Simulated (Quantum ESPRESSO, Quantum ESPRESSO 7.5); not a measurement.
# 1T-ZrSSe, 1 layer: a series in biaxial strain

What law, if any, do the results for 1T-ZrSSe, 1 layer follow against biaxial strain?

Calculated with Quantum ESPRESSO 7.5; plane-wave DFT, PBE, GBRV ultrasoft pseudopotentials.

## (1) The structure

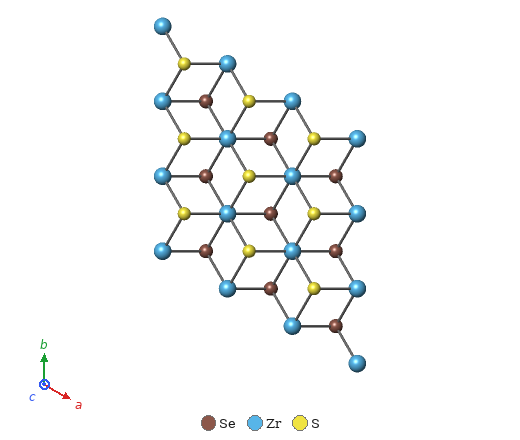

The starting structure, seen from above (selenium brown, zirconium blue, sulfur yellow). 3×3×1 cells are drawn. Some periodic images of atoms are drawn too.

The cell holds 3 atoms: 1 Se, 1 Zr and 1 S. Its edges and angles: a = 3.740 Å, b = 3.740 Å, c = 18.302 Å, α = 90.0°, β = 90.0°, γ = 120.0°. It derives from ZrSSe. Vacuum lies along c.

Set-up: Cell and atoms are first relaxed; each strained cell is then held and the atoms relax in it. A periodic run with 15 Å of vacuum in the starting cell and a dipole correction gives the vacuum levels, and bands follow along a path.

Members -2, -1, 0, 1 and 2 took the same steps and show in the table alone.

This sheet is a model structure: its symmetry is held, and its stability is not tested here.

## (2) Variable-cell relaxation of the reference

What the set-up leaves free in this member is relaxed.

ref.relax.in

```
&control
  prefix = 'ref.relax'
  outdir = './out'
  pseudo_dir = './pseudo'
  nstep = 80
  forc_conv_thr = 0.0004
  calculation = 'vc-relax'
  etot_conv_thr = 1e-06
/
&system
  ibrav = 0
  nat = 3
  ntyp = 3
  ecutwfc = 50
  ecutrho = 250
  occupations = 'smearing'
  smearing = 'fd'
  degauss = 0.004
/
&electrons
  conv_thr = 1e-09
  mixing_beta = 0.4
  electron_maxstep = 120
  mixing_mode = 'plain'
/
&ions
/
&cell
  cell_dofree = '2Dxy'
  press_conv_thr = 0.3
/
ATOMIC_SPECIES
  Se  78.9710  se_pbe_v1.uspp.F.UPF
  Zr  91.2240  zr_pbe_v1.uspp.F.UPF
  S   32.0600  s_pbe_v1.4.uspp.F.UPF
CELL_PARAMETERS angstrom
  3.74000000000000 0.00000000000000 0.00000000000000
  -1.87000000000000 3.23893501015380 0.00000000000000
  0.00000000000000 0.00000000000000 18.30225777998044
ATOMIC_POSITIONS crystal
  Se  0.666666666700 0.333333333300 0.409785507895
  Zr  0.000000000000 0.000000000000 0.506750633389
  S   0.333333333300 0.666666666700 0.590214492105
K_POINTS automatic
  12 12 1 0 0 0
```

Started as:

```console
OMP_NUM_THREADS=1 mpirun -n 4 pw.x -nk 4 -in ref.relax.in > ref.relax.out
```

Log:

```text
Program PWSCF v.7.5 starts
[citation notice left out]

     Parallel version (MPI & OpenMP), running on       4 processor cores
     Number of MPI processes:                 4
     Threads/MPI process:                     1

     MPI processes distributed on     1 nodes
[...]
Current dimensions of program PWSCF are:
     Max number of different atomic species (ntypx) = 10
     Max number of k-points (npk) =  40000
     Max angular momentum in pseudopotentials (lmaxx) =  4
     Message from routine setup:
     using ibrav=0 with symmetry is DISCOURAGED, use correct ibrav instead

     K-points division:     npool     =       4
     Subspace diagonalization in iterative solution of the eigenvalue problem:
     a serial algorithm will be used

     G-vector sticks info
     --------------------
     sticks:   dense  smooth     PW     G-vecs:    dense   smooth      PW
     Sum         859     685    199                99757    71435   11407

     Using Slab Decomposition

     bravais-lattice index     =            0
     lattice parameter (alat)  =       7.0676  a.u.
     unit-cell volume          =    1496.1499 (a.u.)^3
     number of atoms/cell      =            3
     number of atomic types    =            3
     number of electrons       =        24.00
     number of Kohn-Sham states=           16
     kinetic-energy cutoff     =      50.0000  Ry
     charge density cutoff     =     250.0000  Ry
     scf convergence threshold =      1.0E-09
     mixing beta               =       0.4000
     number of iterations used =            8  plain     mixing
     energy convergence thresh.=      1.0E-06
     force convergence thresh. =      4.0E-04
     press convergence thresh. =      3.0E-01
     Exchange-correlation=  SLA  PW   PBX  PBC
                           (   1   4   3   4   0   0   0)
     nstep                     =           80

     celldm(1)=   7.067576  celldm(2)=   0.000000  celldm(3)=   0.000000
     celldm(4)=   0.000000  celldm(5)=   0.000000  celldm(6)=   0.000000

     crystal axes: (cart. coord. in units of alat)
               a(1) = (   1.000000   0.000000   0.000000 )
               a(2) = (  -0.500000   0.866025   0.000000 )
               a(3) = (   0.000000   0.000000   4.893652 )

     reciprocal axes: (cart. coord. in units 2 pi/alat)
               b(1) = (  1.000000  0.577350 -0.000000 )
               b(2) = (  0.000000  1.154701  0.000000 )
               b(3) = (  0.000000 -0.000000  0.204346 )

     PseudoPot. # 1 for Se read from file:
     ./pseudo/se_pbe_v1.uspp.F.UPF
     Pseudo is Ultrasoft + core correction, Zval =  6.0
     Generated by new atomic code, or converted to UPF format
     Using radial grid of  877 points,  6 beta functions with:
                l(1) =   0
                l(2) =   0
                l(3) =   1
                l(4) =   1
                l(5) =   2
                l(6) =   2
     Q(r) pseudized with  8 coefficients,  rinner =    1.300   1.300   1.300
                                                       1.300   1.300

     PseudoPot. # 2 for Zr read from file:
     ./pseudo/zr_pbe_v1.uspp.F.UPF
     Pseudo is Ultrasoft + core correction, Zval = 12.0
     Generated by new atomic code, or converted to UPF format
     Using radial grid of  887 points,  6 beta functions with:
                l(1) =   0
                l(2) =   0
                l(3) =   1
                l(4) =   1
                l(5) =   2
                l(6) =   2
     Q(r) pseudized with  6 coefficients,  rinner =    1.200   1.200   1.200
                                                       1.200   1.200

     PseudoPot. # 3 for S  read from file:
     ./pseudo/s_pbe_v1.4.uspp.F.UPF
     Pseudo is Ultrasoft + core correction, Zval =  6.0
     Generated by new atomic code, or converted to UPF format
     Using radial grid of  907 points,  6 beta functions with:
                l(1) =   0
                l(2) =   0
                l(3) =   1
                l(4) =   1
                l(5) =   2
                l(6) =   2
     Q(r) pseudized with  8 coefficients,  rinner =    1.300   1.300   1.300
                                                       1.300   1.300

     atomic species   valence    mass     pseudopotential
     Se                6.00    78.97100     Se( 1.00)
     Zr               12.00    91.22400     Zr( 1.00)
     S                 6.00    32.06000     S ( 1.00)

      6 Sym. Ops. (no inversion) found

   Cartesian axes

     site n.     atom                  positions (alat units)
         1        Se     tau(   1) = (   0.5000000   0.2886751   2.0053476  )
         2        Zr     tau(   2) = (   0.0000000   0.0000000   2.4798612  )
         3        S      tau(   3) = (  -0.0000000   0.5773503   2.8883042  )

     number of k points=    19  Fermi-Dirac smearing, width (Ry)=  0.0040
                       cart. coord. in units 2pi/alat
        k(    1) = (   0.0000000   0.0000000   0.0000000), wk =   0.0138889
        k(    2) = (   0.0000000   0.0962250   0.0000000), wk =   0.0833333
        k(    3) = (   0.0000000   0.1924501   0.0000000), wk =   0.0833333
        k(    4) = (   0.0000000   0.2886751   0.0000000), wk =   0.0833333
        k(    5) = (   0.0000000   0.3849002   0.0000000), wk =   0.0833333
        k(    6) = (   0.0000000   0.4811252   0.0000000), wk =   0.0833333
        k(    7) = (   0.0000000  -0.5773503   0.0000000), wk =   0.0416667
        k(    8) = (   0.0833333   0.1443376   0.0000000), wk =   0.0833333
        k(    9) = (   0.0833333   0.2405626   0.0000000), wk =   0.1666667
        k(   10) = (   0.0833333   0.3367877   0.0000000), wk =   0.1666667
[...]
k(   19) = (   0.3333333   0.5773503   0.0000000), wk =   0.0277778

     Dense  grid:    99757 G-vectors     FFT dimensions: (  36,  36, 180)

     Smooth grid:    71435 G-vectors     FFT dimensions: (  32,  32, 160)

     Estimated max dynamical RAM per process >     168.49 MB

     Estimated total dynamical RAM >     600.91 MB

     Initial potential from superposition of free atoms

     starting charge      23.9977, renormalised to      24.0000

     negative rho (up, down):  6.003E-02 0.000E+00
     Starting wfcs are   21 randomized atomic wfcs

     total cpu time spent up to now is        2.0 secs

     per-process dynamical memory:    84.1 Mb

     Self-consistent Calculation

     iteration #  1     ecut=    50.00 Ry     beta= 0.40
     Davidson diagonalization with overlap
     ethr =  1.00E-02,  avg # of iterations =  2.0

     Threshold (ethr) on eigenvalues was too large:
[...]
Energy error            =      5.3E-03 Ry
     Gradient error          =      4.1E-02 Ry/Bohr
     Cell gradient error     =      1.1E+01 kbar

     number of scf cycles    =   2
     number of bfgs steps    =   1

     enthalpy           old  =    -167.1621503965 Ry
     enthalpy           new  =    -167.1674232667 Ry

     CASE: enthalpy          _new < enthalpy          _old

     new trust radius        =       0.0565072707 bohr
     new conv_thr            =       0.0000000010 Ry

     new unit-cell volume =   1481.33769 a.u.^3 (   219.51160 Ang^3 )
     density =      1.53000 g/cm^3

CELL_PARAMETERS (angstrom)
   3.721440548   0.000000000   0.000000000
  -1.860720274   3.222862054   0.000000000
   0.000000000   0.000000000  18.302257780

ATOMIC_POSITIONS (crystal)
Se               0.6666666667        0.3333333333        0.4128648323
Zr               0.0000000000        0.0000000000        0.5067903954
S                0.3333333333        0.6666666667        0.5870954057

[...]
NEW-OLD atomic charge density approx. for the potential
     New effective cutoffs (rho, wfc):  252.38   50.50

     negative rho (up, down):  6.264E-02 0.000E+00

     total cpu time spent up to now is       48.4 secs

     per-process dynamical memory:    88.5 Mb

     Self-consistent Calculation

     iteration #  1     ecut=    50.00 Ry     beta= 0.40
     Davidson diagonalization with overlap
     ethr =  1.00E-06,  avg # of iterations =  7.4

     negative rho (up, down):  6.262E-02 0.000E+00

     total cpu time spent up to now is       51.2 secs

     total energy              =    -167.17136314 Ry
     estimated scf accuracy    <       0.00090102 Ry

[...]
iteration #  9     ecut=    50.00 Ry     beta= 0.40
[...]
negative rho (up, down):  6.266E-02 0.000E+00

[...]
End of self-consistent calculation

[...]
the Fermi energy is    -1.2076 ev

!    total energy              =    -167.17171728 Ry
     estimated scf accuracy    <          7.3E-10 Ry
     smearing contrib. (-TS)   =      -0.00002954 Ry
     internal energy E=F+TS    =    -167.17168775 Ry

     The total energy is F=E-TS. E is the sum of the following terms:
     one-electron contribution =    -591.29468356 Ry
     hartree contribution      =     296.15977859 Ry
     xc contribution           =     -55.84864104 Ry
     ewald contribution        =     183.81185827 Ry

     convergence has been achieved in   9 iterations

     negative rho (up, down):  6.266E-02 0.000E+00

     Forces acting on atoms (cartesian axes, Ry/au):

     atom    1 type  1   force =     0.00000000    0.00000000    0.02820187
     atom    2 type  2   force =     0.00000000    0.00000000   -0.00009801
     atom    3 type  3   force =     0.00000000    0.00000000   -0.02810386

     Total force =     0.039814     Total SCF correction =     0.000076

     Computing stress (Cartesian axis) and pressure

     negative rho (up, down):  6.266E-02 0.000E+00
          total   stress  (Ry/bohr**3)                   (kbar)     P=       -9.72
  -0.00004176  -0.00000000   0.00000000           -6.14       -0.00        0.00
  -0.00000000  -0.00004176   0.00000000           -0.00       -6.14        0.00
   0.00000000  -0.00000000  -0.00011470            0.00       -0.00      -16.87

     Energy error            =      4.3E-03 Ry
     Gradient error          =      2.8E-02 Ry/Bohr
     Cell gradient error     =      6.1E+00 kbar

     number of scf cycles    =   3
     number of bfgs steps    =   2

     enthalpy           old  =    -167.1674232667 Ry
     enthalpy           new  =    -167.1717172836 Ry

     CASE: enthalpy          _new < enthalpy          _old

     new trust radius        =       0.0847609061 bohr
     new conv_thr            =       0.0000000007 Ry

     new unit-cell volume =   1471.48629 a.u.^3 (   218.05177 Ang^3 )
     density =      1.54024 g/cm^3

CELL_PARAMETERS (angstrom)
   3.709045486   0.000000000   0.000000000
  -1.854522743   3.212127615   0.000000000
   0.000000000   0.000000000  18.302257780

ATOMIC_POSITIONS (crystal)
Se               0.6666666667        0.3333333333        0.4153155431
Zr               0.0000000000        0.0000000000        0.5067893012
S                0.3333333333        0.6666666667        0.5846457891

[...]
NEW-OLD atomic charge density approx. for the potential
     New effective cutoffs (rho, wfc):  254.07   50.83

     negative rho (up, down):  6.267E-02 0.000E+00

     total cpu time spent up to now is       67.6 secs

     per-process dynamical memory:    88.5 Mb

[...]
!    total energy              =    -167.17504118 Ry
[...]
Total force =     0.012407     Total SCF correction =     0.000051
[...]
number of bfgs steps    =   3
[...]
new trust radius        =       0.0340657056 bohr
[...]
!    total energy              =    -167.17534554 Ry
[...]
Total force =     0.001505     Total SCF correction =     0.000034
[...]
number of bfgs steps    =   4
[...]
new trust radius        =       0.0048735515 bohr
[...]
!    total energy              =    -167.17540023 Ry
[...]
Total force =     0.000970     Total SCF correction =     0.000009
[...]
number of bfgs steps    =   5
[...]
WARNING: bfgs curvature condition failed, Theta= 0.881
     new trust radius        =       0.0053609066 bohr
[...]
!    total energy              =    -167.17545342 Ry
[...]
Total force =     0.000753     Total SCF correction =     0.000008
[...]
number of bfgs steps    =   6
[...]
new trust radius        =       0.0080413600 bohr
[...]
!    total energy              =    -167.17552353 Ry
[...]
Total force =     0.000631     Total SCF correction =     0.000016
[...]
number of bfgs steps    =   7
[...]
new trust radius        =       0.0120620399 bohr
[...]
!    total energy              =    -167.17560893 Ry
[...]
Total force =     0.000486     Total SCF correction =     0.000001
[...]
number of bfgs steps    =   8
[...]
new trust radius        =       0.0180930599 bohr
[...]
!    total energy              =    -167.17569325 Ry
[...]
Total force =     0.000274     Total SCF correction =     0.000003
[...]
number of bfgs steps    =   9
[...]
new trust radius        =       0.0201933862 bohr
[...]
!    total energy              =    -167.17572625 Ry
[...]
Total force =     0.000053     Total SCF correction =     0.000002
[...]
number of bfgs steps    =  10
[...]
new trust radius        =       0.0003261017 bohr
[...]
Self-consistent Calculation

     iteration #  1     ecut=    50.00 Ry     beta= 0.40
     Davidson diagonalization with overlap
     ethr =  1.00E-06,  avg # of iterations =  2.0

     Threshold (ethr) on eigenvalues was too large:
     Diagonalizing with lowered threshold

     Davidson diagonalization with overlap
     ethr =  7.81E-11,  avg # of iterations =  4.0

     negative rho (up, down):  6.278E-02 0.000E+00

     total cpu time spent up to now is      230.6 secs

     total energy              =    -167.17572626 Ry
     estimated scf accuracy    <          4.8E-09 Ry

     iteration #  2     ecut=    50.00 Ry     beta= 0.40
[...]
[key lines of the parts left out:]
the Fermi energy is    -1.2286 ev
```

Run time: 4.6 min. Hardware: 4 MPI ranks of Arm Neoverse V1, shared host; peak memory 0.75 GiB.

Step by step:

| step | energy less that of the first step (eV) | largest force (eV/Å) | volume (Å³) |
| --- | --- | --- | --- |
| 1 | 0.0000 | 1.3208 | 221.71 |
| 2 | -0.0717 | 1.0414 | 220.62 |
| 3 | -0.1302 | 0.7251 | 219.51 |
| 4 | -0.1754 | 0.2269 | 218.05 |
| 5 | -0.1795 | 0.0281 | 217.78 |
| 6 | -0.1803 | 0.0187 | 218.06 |
| 7 | -0.1810 | 0.0149 | 218.36 |
| 8 | -0.1820 | 0.0128 | 218.82 |
| 9 | -0.1831 | 0.0100 | 219.51 |
| 10 | -0.1843 | 0.0057 | 220.54 |
| 11 | -0.1847 | 0.0011 | 221.70 |
| 12 | -0.1847 | 0.0006 | 221.71 |
| 13 | -0.1847 | 0.0006 | 221.71 |

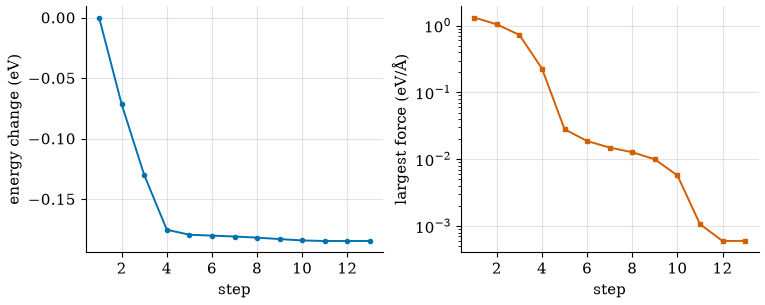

Energy and largest force along the relaxation.

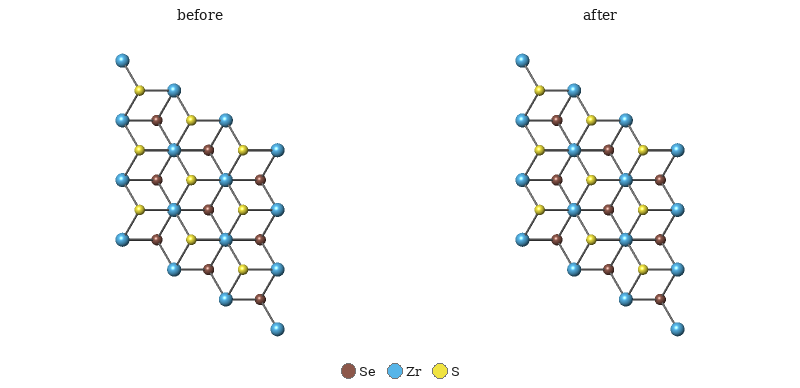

Before and after, at one scale.

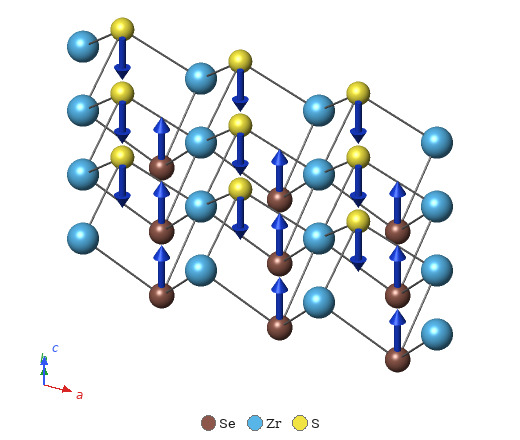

Displacements in the relaxation, exaggerated, measured against the changing cell; the longest in the cell stands for 0.14 Å. 3×3×1 cells are drawn. Some periodic images of atoms are drawn too.

| cell as run | before | after | change |
| --- | --- | --- | --- |
| a (Å) | 3.740 | 3.740 | +0.0 % |
| b (Å) | 3.740 | 3.740 | +0.0 % |

The atoms that moved most (Å, along periodic axes as changes of fractional coordinates times the final cell, across vacuum about the mean position):

| atom | dx | dy | dz | length |
| --- | --- | --- | --- | --- |
| S3 | 0.000 | 0.000 | -0.138 | 0.138 |
| Se1 | 0.000 | 0.000 | 0.137 | 0.137 |

Final coordinates:

```
Se Zr S
1.0
     3.74007    0.00000    0.00000
    -1.87003    3.23899    0.00000
     0.00000    0.00000   18.30226
Se Zr S
1 1 1
Cartesian
  1.8700 1.0797 7.6366
  0.0000 0.0000 9.2763
  0.0000 2.1593 10.6639
```

 The last row is no step: it is a fresh SCF in the final cell with a new plane-wave basis, +0 meV from the row before.

Numbers from this step:

```
free energy  : -2274.5416 eV
Fermi energy : -1.229 eV
```

(Continued in part 2 of 7.)

[Logs are printed without paths, hosts, clocks, repeated set-up lines and the standing remarks that a program may print on its own settings, such as how far it seeks lower states.]

[Hosts, paths, dates, database ids (printed as entryN), source tags and the programs' standing remarks are cut or masked in the printed files.]

[Maps of the electrostatic potential energy from the unnamed code leave out the sawtooth potential of an applied field or a dipole correction, so their vacuum need not be flat; planar profiles and work functions include it.]
